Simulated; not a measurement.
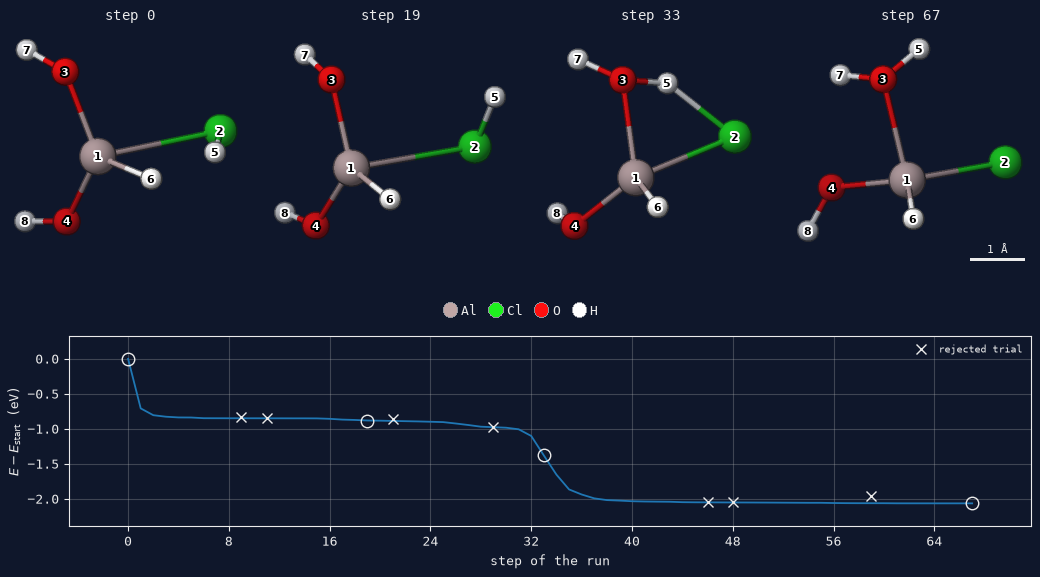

Frames of a relaxation of AlH4O2Cl (started from a transition state, displaced along its imaginary mode), marked on the history of the run. A ball-and-stick model, seen at a tilt.

Computed with RKS PBE0-D4/def2-TZVP.

The input:
```yaml
crystal:
  periodic: [false, false, false]
  atoms:
    - {symbol: Al, position_ang: [0.202396, 0.386295, 0.071954]}
    - {symbol: Cl, position_ang: [0.501829, -2.211057, -0.181180]}
    - {symbol: O, position_ang: [-0.365475, 0.807675, -1.491975]}
    - {symbol: O, position_ang: [-0.641567, 0.438032, 1.530711]}
    - {symbol: H, position_ang: [1.351326, -1.493337, -0.054251]}
    - {symbol: H, position_ang: [1.716067, 0.216704, 0.166291]}
    - {symbol: H, position_ang: [-1.241288, 1.088703, -1.740074]}
    - {symbol: H, position_ang: [-1.523289, 0.767086, 1.698525]}
basis:
  gaussian: {orbitals: def2-TZVP}
hamiltonian: {xc: pbe0, dispersion: d4}
relax: {f_tol: 0.005, max_steps: 200}
```

Command:
```bash
dft run in.yaml --threads 4 --pin off --events-out ev --progress --plain --max-ram 9574MiB
```

### Describe the path.

The largest move after the best rigid fit is that of H5, 2.41 Å. Largest moves by element: H 2.41 Å, O 0.73 Å, Al 0.72 Å, Cl 0.60 Å. Among the contacts that change: O3–H5 3.211 → 0.966 Å, Cl2–H5 1.119 → 2.823 Å, Al1–Cl2 2.627 → 2.141 Å, Al1–O3 1.716 → 1.964 Å. New bonds form, among them: O3–H5 (3.21 → 0.97 Å). Bonds break, among them: Cl2–H5 (1.12 → 2.82 Å). Among the angles between lasting bonds that change: O3–Al1–O4 128.0° → 88.0°, Cl2–Al1–H6 77.5° → 115.8°, Al1–O3–H7 127.9° → 101.1°. After 60 accepted moves (67 points after the start) the energy has fallen by 2.064 eV. Largest force component: 6.9 eV/Å at the start, 0.0022 eV/Å at the end. The line search rejected the trial steps at points 9, 11, 21, 29, 46, 48, 59 of the run, counted from 0. The run took 4.1 min on 4 threads of Intel Xeon @ 2.50GHz, on a shared host. From step 0 to 19: H5 moves most (1.15 Å), energy −0.880 eV. From step 19 to 33: H5 moves most (1.53 Å), energy −0.499 eV. From step 33 to 67: H5 moves most (0.75 Å), energy −0.684 eV.
